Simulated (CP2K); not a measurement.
1,3-cyclohexadiene has these distinct C atoms: C1 (bonded to 2 C and 2 H), C2 (bonded to 2 C and H) and C3 (bonded to 2 C and H).

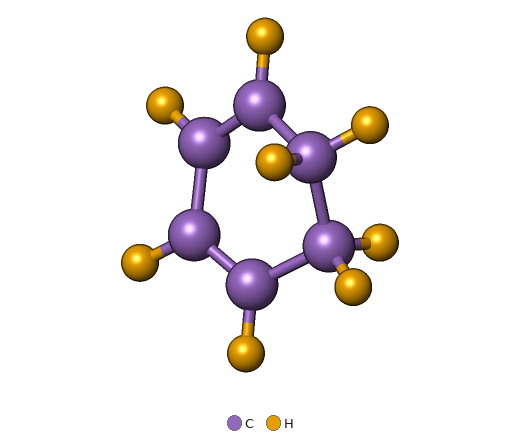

The molecule (carbon purple, hydrogen orange).

```xyz
14

C    -1.0556   -0.5744    0.5320
C     0.2547   -1.3233    0.5208
C     1.3965   -0.6897    0.1826
C     1.3780    0.7205   -0.2059
C     0.2172    1.3288   -0.5246
C    -1.0759    0.5507   -0.5144
H    -1.2058   -0.1476    1.5438
H    -1.8994   -1.2599    0.3682
H     0.2735   -2.3623    0.8533
H     2.3525   -1.2139    0.2197
H     2.3213    1.2660   -0.2586
H     0.2066    2.3688   -0.8548
H    -1.9327    1.2170   -0.3390
H    -1.2309    0.1193   -1.5231
```

Their partial C K spectra (CP2K XAS_TDP, all-electron GAPW, PBEh(45%), aug-cc-pVDZ, TDA, GW2X-corrected core level, no relativity) are given in random order, each times the number of alike atoms.

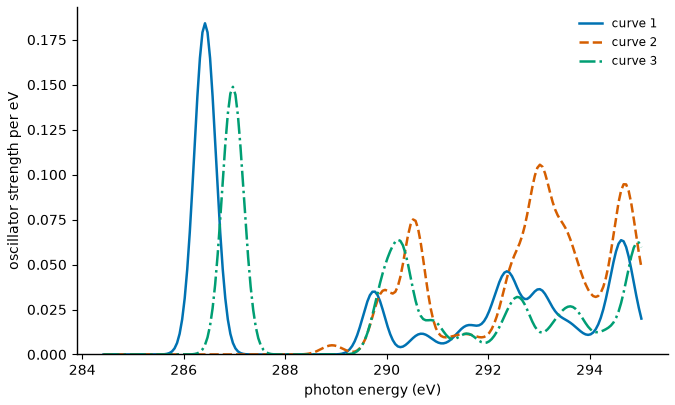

Gaussian full width 0.5 eV, oscillator strength per eV, alike atoms added, rows of zeros left out.

Which curve belongs to which atom?

Curve 1: C2 (bonded to 2 C and H), leading line at 286.42 eV (f = 0.049 an atom), ionisation energy 291.59 eV, term value 5.17 eV. Curve 2: C1 (bonded to 2 C and 2 H), leading line at 289.93 eV (f = 0.009 an atom), ionisation energy 291.92 eV, term value 1.99 eV. Curve 3: C3 (bonded to 2 C and H), leading line at 286.97 eV (f = 0.040 an atom), ionisation energy 291.74 eV, term value 4.77 eV. The leading line of an atom is its first one with 35 % of the strongest within 2.5 eV of its lowest line over the strength cut. A line lies at the core ionisation energy, which rises as an atom loses charge to its neighbours or to a π system, less the term value, which is large for a low π* or σ* orbital with weight on that atom.

The run (CP2K, core-level spectrum, PBEh(45%), all-electron, C6H8, 14 atoms, basis aug-cc-pVDZ) took 41 s on 2 threads of Arm Neoverse V1, shared host.

[Banner, clock and machine lines of the logs are left out without a mark of their own.]

[Logs are printed without paths, hosts, clocks, repeated set-up lines and the standing remarks that a program may print on its own settings, such as how far it seeks lower states.]

[Hosts, paths, dates, database ids (printed as entryN), source tags and the programs' standing remarks are cut or masked in the printed files.]
